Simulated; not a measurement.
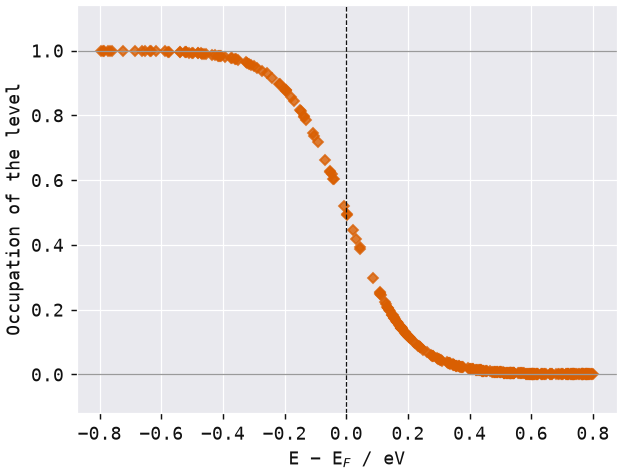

Occupations of the one-electron levels of the k mesh against their energy, from a run on CeV2Ge2, space group I4/mmm (No. 139), 5 atoms in the cell, with the program.

Which smearing scheme was used (Fermi-Dirac, Gaussian, Methfessel-Paxton or cold), and about what width?

Fermi-Dirac smearing with a width of 0.1 eV. The occupations stay between 0 and 1 and have long exponential tails; the slope at the Fermi level is 1/(4 × width).

Run time: the run behind this (5 atoms in its input) took 18 s (wall time) on one thread of Arm Neoverse V2, with a peak memory of 0.48 GiB. The host was shared with other jobs. The program was a development build.
